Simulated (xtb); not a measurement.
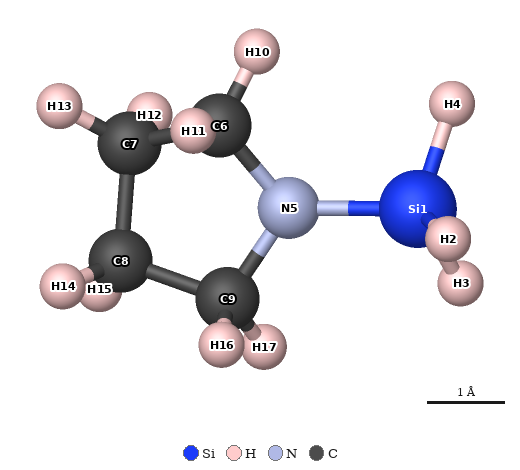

Figure 1. The structure as given in the input (ball-and-stick view, seen at a tilt; atoms are numbered from 1 in the order of the input).

**C4H11NSi: geometry relaxation (part 1 of 3)**

System: C4H11NSi (SiH3(pyrrolidide)), SMILES [H][Si]([H])([H])N1CCCC1.
Method: GFN2-xTB, GBSA solvent toluene (xtb 6.7.1 later snapshot).

The geometry was optimised with GFN2-xTB.

### Input (input.xyz)
```
17
start
Si     1.11189700     2.00178400     0.57663000
H      1.50099200     2.11766100     1.99499500
H      2.32558700     2.02164200    -0.24103800
H      0.17620800     3.07751800     0.25202100
N      0.29971500     0.55702900     0.15847000
C     -1.10808500     0.30308300     0.33544000
C     -1.38398800    -0.80760300    -0.67578200
C     -0.12120900    -1.67149600    -0.57932700
C      0.95299200    -0.72247800    -0.01233400
H     -1.68448600     1.20935300     0.15144100
H     -1.32974100    -0.05061000     1.35450600
H     -1.47133300    -0.37495300    -1.67248100
H     -2.29193500    -1.36456300    -0.45265300
H     -0.28150600    -2.50921400     0.09931200
H      0.16690200    -2.07235000    -1.54935300
H      1.33206200    -1.10861300     0.94436100
H      1.80591700    -0.60619100    -0.68420700
```

### File .CHRG
```
0
```

### File .UHF
```
0
```

### File xcontrol
```
$gbsa
   gbsagrid=extreme
$end
```

Launch command:
```bash
xtb input.xyz --input xcontrol --gbsa toluene --gfn 2 --opt > run.log
```

### Output
```
* xtb version 6.7.1
   ID    Z sym.   atoms
    1   14 Si     1
    2    1 H      2-4, 10-17
    3    7 N      5
    4    6 C      6-9

           -------------------------------------------------
          |                Calculation Setup                |
           -------------------------------------------------

          program call               : xtb input.xyz --input xcontrol --gbsa toluene --gfn 2 --opt
          coordinate file            : input.xyz
          omp threads                :                     1

           -------------------------------------------------
          |                 G F N 2 - x T B                 |
           -------------------------------------------------

      * Hamiltonian:
        H0-scaling (s, p, d)           1.850000    2.230000    2.230000
        zeta-weighting                 0.500000
      * Dispersion:
        s8                             2.700000
        a1                             0.520000
        a2                             5.000000
        s9                             5.000000
      * Repulsion:
        kExp                           1.500000    1.000000
        rExp                           1.000000
      * Coulomb:
        alpha                          2.000000
        third order                    shell-resolved
        anisotropic                    true
        a3                             3.000000
        a5                             4.000000
        cn-shift                       1.200000
        cn-exp                         4.000000
        max-rad                        5.000000

      * Solvation model:               GBSA
        Solvent                        toluene
        Parameter file                 internal GFN2-xTB/GBSA
        Dielectric constant                7.0000E+00
        Reference state                gsolv [1 M gas/solution]
        Free energy shift                  4.5239E-03 Eh       2.8388E+00 kcal/mol
        Temperature                        2.9815E+02 K
        Density                            8.6700E-01 kg/L
        Solvent mass                       9.2140E+01 g/mol
        Interaction kernel             Still
        Born radius scaling (c1)           1.5686E+00
        Born radii integrator          GBOBC
        Born offset                        0.0000E+00 a0       0.0000E+00 AA
        H-bond correction              false
        Ion screening                  false
        Surface tension                    1.0000E-05 Eh       1.5569E+01 dyn/cm
        Grid points                              5810 per atom

          ...................................................
          :                      SETUP                      :
          :.................................................:
          :  # basis functions                  41          :
          :  # atomic orbitals                  40          :
          :  # shells                           24          :
          :  # electrons                        36          :
          :  max. iterations                   250          :
          :  Hamiltonian                  GFN2-xTB          :
          :  restarted?                      false          :
          :  GBSA solvation                   true          :
          :  PC potential                    false          :
          :  electronic temp.          300.0000000     K    :
          :  accuracy                    1.0000000          :
          :  -> integral cutoff          0.2500000E+02      :
          :  -> integral neglect         0.1000000E-07      :
          :  -> SCF convergence          0.1000000E-05 Eh   :
          :  -> wf. convergence          0.1000000E-03 e    :
          :  Broyden damping             0.4000000          :
          :  net charge                          0          :
          :  unpaired electrons                  0          :
          ...................................................

 iter      E             dE          RMSdq      gap      omega  full diag
   1    -19.0231357 -0.190231E+02  0.450E+00    5.33       0.0  T
   2    -19.1038165 -0.806808E-01  0.272E+00    4.68       1.0  T
   3    -19.1054144 -0.159796E-02  0.162E+00    5.00       1.0  T
   4    -19.1053811  0.333002E-04  0.454E-01    4.81       1.0  T
   5    -19.1058079 -0.426746E-03  0.335E-01    5.00       1.0  T
   6    -19.1059991 -0.191228E-03  0.800E-02    4.92       1.0  T
   7    -19.1060001 -0.958824E-06  0.318E-02    4.93       1.0  T
   8    -19.1060016 -0.151069E-05  0.134E-02    4.93       1.8  T
   9    -19.1060021 -0.473731E-06  0.598E-03    4.93       4.1  T
  10    -19.1060021 -0.263253E-07  0.121E-03    4.93      20.1  T
  11    -19.1060021  0.377344E-08  0.121E-03    4.93      20.0  T
  12    -19.1060021 -0.823766E-08  0.172E-04    4.93     141.3  T
  13    -19.1060021 -0.145750E-09  0.808E-05    4.93     300.3  T

   *** convergence criteria satisfied after 13 iterations ***

         #    Occupation            Energy/Eh            Energy/eV
      -------------------------------------------------------------
         1        2.0000           -0.7160711             -19.4853
       ...           ...                  ...                  ...
        12        2.0000           -0.4528321             -12.3222
        13        2.0000           -0.4485343             -12.2052
        14        2.0000           -0.4329173             -11.7803
        15        2.0000           -0.4276428             -11.6368
        16        2.0000           -0.4208684             -11.4524
        17        2.0000           -0.4198373             -11.4244
        18        2.0000           -0.3519137              -9.5761 (HOMO)
        19                         -0.1708336              -4.6486 (LUMO)
        20                         -0.1610922              -4.3835
        21                         -0.1508434              -4.1047
        22                         -0.0583903              -1.5889
        23                         -0.0428520              -1.1661
       ...                                ...                  ...
        40                          0.7142145              19.4348
      -------------------------------------------------------------
                  HL-Gap            0.1810800 Eh            4.9274 eV
             Fermi-level           -0.2613736 Eh           -7.1123 eV

 SCC (total)                   0 d,  0 h,  0 min,  0.009 sec
 SCC setup                      ...        0 min,  0.003 sec ( 27.684%)
 Dispersion                     ...        0 min,  0.000 sec (  0.740%)
 classical contributions        ...        0 min,  0.000 sec (  0.128%)
 integral evaluation            ...        0 min,  0.001 sec (  9.219%)
 iterations                     ...        0 min,  0.004 sec ( 41.037%)
 molecular gradient             ...        0 min,  0.002 sec ( 20.544%)
 printout                       ...        0 min,  0.000 sec (  0.535%)

         :::::::::::::::::::::::::::::::::::::::::::::::::::::
         ::                     SUMMARY                     ::
         :::::::::::::::::::::::::::::::::::::::::::::::::::::
         :: total energy             -18.865985130741 Eh    ::
         :: w/o Gsasa/hb/shift       -18.859890541560 Eh    ::
         :: gradient norm              0.001774741127 Eh/a0 ::
         :: HOMO-LUMO gap              4.927438426022 eV    ::
         ::.................................................::
         :: SCC energy               -19.105973362638 Eh    ::
         :: -> isotropic ES            0.019390689564 Eh    ::
         :: -> anisotropic ES          0.007432449007 Eh    ::
         :: -> anisotropic XC          0.010226675555 Eh    ::
         :: -> dispersion             -0.011881024782 Eh    ::
         :: -> Gsolv                  -0.006370379421 Eh    ::
         ::    -> Gelec               -0.000275790240 Eh    ::
         ::    -> Gsasa               -0.010618469053 Eh    ::
         ::    -> Ghb                  0.000000000000 Eh    ::
         ::    -> Gshift               0.004523879872 Eh    ::
         :: repulsion energy           0.239988231897 Eh    ::
         :: add. restraining           0.000000000000 Eh    ::
         :: total charge              -0.000000000000 e     ::
         :::::::::::::::::::::::::::::::::::::::::::::::::::::

      -----------------------------------------------------------
     |                   =====================                   |
     |                        A N C O P T                        |
     |                   =====================                   |
     |               Approximate Normal Coordinate               |
     |                Rational Function Optimizer                |
      -----------------------------------------------------------

          ...................................................
          :                      SETUP                      :
          :.................................................:
          :   optimization level            normal          :
          :   max. optcycles                   200          :
          :   ANC micro-cycles                  20          :
          :   degrees of freedom                45          :
          :.................................................:
          :   RF solver                   davidson          :
          :   write xtbopt.log                true          :
          :   linear?                        false          :
          :   energy convergence         0.5000000E-05 Eh   :
          :   grad. convergence          0.1000000E-02 Eh/α :
          :   maximum RF displ.          1.0000000          :
          :   Hlow (freq-cutoff)         0.1000000E-01      :
          :   Hmax (freq-cutoff)         5.0000000          :
          :   S6 in model hess.         20.0000000          :
          ...................................................

generating ANC from exact Hessian ...
Using Lindh-Hessian (1995)
 Shifting diagonal of input Hessian by    7.5439431568380295E-003
 Lowest  eigenvalues of input Hessian
    0.000000    0.000000    0.000000    0.000000    0.000000    0.000000
    0.010000    0.012461    0.016670    0.019652    0.023689    0.026775
    0.029838    0.031829    0.041976    0.050918    0.054256    0.056742
 Highest eigenvalues
    1.202926    1.237106    1.244808    1.266082    1.470026    1.658858

........................................................................
.............................. CYCLE    1 ..............................
........................................................................

 iter      E             dE          RMSdq      gap      omega  full diag
   1    -19.1060021 -0.191060E+02  0.271E-05    4.93       0.0  T
   2    -19.1060021 -0.379430E-11  0.702E-06    4.93    3452.8  T
   3    -19.1060021 -0.564881E-12  0.512E-06    4.93    4733.3  T
     SCC iter.                  ...        0 min,  0.001 sec
     gradient                   ...        0 min,  0.002 sec
 * total energy  :   -18.8659851 Eh     change       -0.3696243E-10 Eh
   gradient norm :     0.0017747 Eh/α   predicted     0.0000000E+00 (-100.00%)
   displ. norm   :     0.0139027 α      lambda       -0.8217733E-05
   maximum displ.:     0.0086123 α      in ANC's #6, #28, #8, ...

........................................................................
.............................. CYCLE    2 ..............................
........................................................................

 iter      E             dE          RMSdq      gap      omega  full diag
   1    -19.1050745 -0.191051E+02  0.229E-02    4.93       0.0  T
   2    -19.1050747 -0.226388E-06  0.169E-02    4.93       1.4  T
   3    -19.1050747 -0.126425E-07  0.391E-03    4.93       6.2  T
   4    -19.1050747 -0.152100E-07  0.213E-03    4.93      11.4  T
   5    -19.1050747 -0.391388E-08  0.768E-04    4.93      31.6  T
   6    -19.1050747 -0.665366E-09  0.365E-04    4.93      66.4  T
     SCC iter.                  ...        0 min,  0.002 sec
     gradient                   ...        0 min,  0.002 sec
 * total energy  :   -18.8659911 Eh     change       -0.5949606E-05 Eh
   gradient norm :     0.0004506 Eh/α   predicted    -0.4108291E-05 ( -30.95%)
   displ. norm   :     0.0049289 α      lambda       -0.4973790E-06
   maximum displ.:     0.0033653 α      in ANC's #2, #4, #18, ...

........................................................................
.............................. CYCLE    3 ..............................
........................................................................

 iter      E             dE          RMSdq      gap      omega  full diag
   1    -19.1051590 -0.191052E+02  0.437E-03    4.93       0.0  T
   2    -19.1051590 -0.764522E-08  0.297E-03    4.93       8.2  T
   3    -19.1051590  0.108042E-09  0.776E-04    4.93      31.2  T
   4    -19.1051590 -0.784194E-09  0.332E-04    4.93      73.0  T
     SCC iter.                  ...        0 min,  0.001 sec
     gradient                   ...        0 min,  0.002 sec
 * total energy  :   -18.8659915 Eh     change       -0.4007904E-06 Eh
   gradient norm :     0.0001169 Eh/α   predicted    -0.2480152E-06 ( -38.12%)
   displ. norm   :     0.0042515 α      lambda       -0.1228057E-06
   maximum displ.:     0.0032323 α      in ANC's #2, #4, #1, ...

   *** GEOMETRY OPTIMIZATION CONVERGED AFTER 3 ITERATIONS ***

------------------------------------------------------------------------
 total energy gain   :        -0.0000064 Eh       -0.0040 kcal/mol
 total RMSD          :         0.0038558 a0        0.0020 Å
 total power (kW/mol):        -0.0055577 (step)   -0.6922 (real)
------------------------------------------------------------------------

 ANCopt (total)                0 d,  0 h,  0 min,  0.024 sec
 optimizer setup                ...        0 min,  0.000 sec (  0.170%)
 model hessian                  ...        0 min,  0.003 sec ( 11.649%)
 ANC generation                 ...        0 min,  0.000 sec (  1.155%)
 coordinate transformation      ...        0 min,  0.000 sec (  0.098%)
 single point calculation       ...        0 min,  0.020 sec ( 83.370%)
 optimization log               ...        0 min,  0.000 sec (  0.736%)
 hessian update                 ...        0 min,  0.000 sec (  0.062%)
 rational function              ...        0 min,  0.000 sec (  1.145%)

================
 final structure:
================
17
 xtb: 6.7.1
Si           1.11233468944562        2.00251419807945        0.57710285264472
H            1.50067051660121        2.11743685894876        1.99685133346591
H            2.32750597238287        2.02529850502988       -0.23978897094063
H            0.17880883977204        3.08097752764678        0.25202643822286
N            0.30003256883785        0.55745595798140        0.15812862156091
C           -1.10933135993107        0.30275317837079        0.33464775774318
C           -1.38504979221339       -0.80894009706225       -0.67607038612709
C           -0.12164099139843       -1.67290104604137       -0.57991455943150
C            0.95315003792666       -0.72378437831083       -0.01302314907961
H           -1.68548403939994        1.20947436112868        0.15044255917305
H           -1.32966404262965       -0.04950033542100        1.35475392129468
H           -1.47326945296444       -0.37635735736501       -1.67300489384276
H           -2.29261468544260       -1.36567241801700       -0.45088552984647
H           -0.28137394746943       -2.51040171121439        0.09924198776705
H            0.16687277136535       -2.07283374491953       -1.55028051181014
H            1.33251912904060       -1.10839112384416        0.94452924482931
H            1.80652278607676       -0.60712937499019       -0.68475571562347

 Bond Distances (Angstroems)
 ---------------------------
Si1-H2=1.4764        Si1-H3=1.4644        Si1-H4=1.4630        Si1-N5=1.7098        H2-Si1=1.4764        H3-Si1=1.4644
H4-Si1=1.4630        N5-Si1=1.7098        N5-C6=1.4430         N5-C9=1.4483         C6-N5=1.4430         C6-C7=1.5276
C6-H10=1.0900        C6-H11=1.1015        C7-C6=1.5276         C7-C8=1.5336         C7-H12=1.0903        C7-H13=1.0883
C8-C7=1.5336         C8-C9=1.5419         C8-H14=1.0900        C8-H15=1.0885        C9-N5=1.4483         C9-C8=1.5419
C9-H16=1.0994        C9-H17=1.0923        H10-C6=1.0900        H11-C6=1.1015        H12-C7=1.0903        H13-C7=1.0883
H14-C8=1.0900        H15-C8=1.0885        H16-C9=1.0994        H17-C9=1.0923
 C  H  Rav=1.0925 sigma=0.0047  Rmin=1.0883  Rmax=1.1015     8
 C  C  Rav=1.5343 sigma=0.0059  Rmin=1.5276  Rmax=1.5419     3
 N  C  Rav=1.4456 sigma=0.0026  Rmin=1.4430  Rmax=1.4483     2
 Si H  Rav=1.4679 sigma=0.0060  Rmin=1.4630  Rmax=1.4764     3
 Si N  Rav=1.7098 sigma=0.0000  Rmin=1.7098  Rmax=1.7098     1

 selected bond angles (degree)
```

The xtb run behind this (17 atoms in its input) took 0.06 s of wall time on one thread of Arm Neoverse V2. The host was shared with other jobs, which can slow a run.
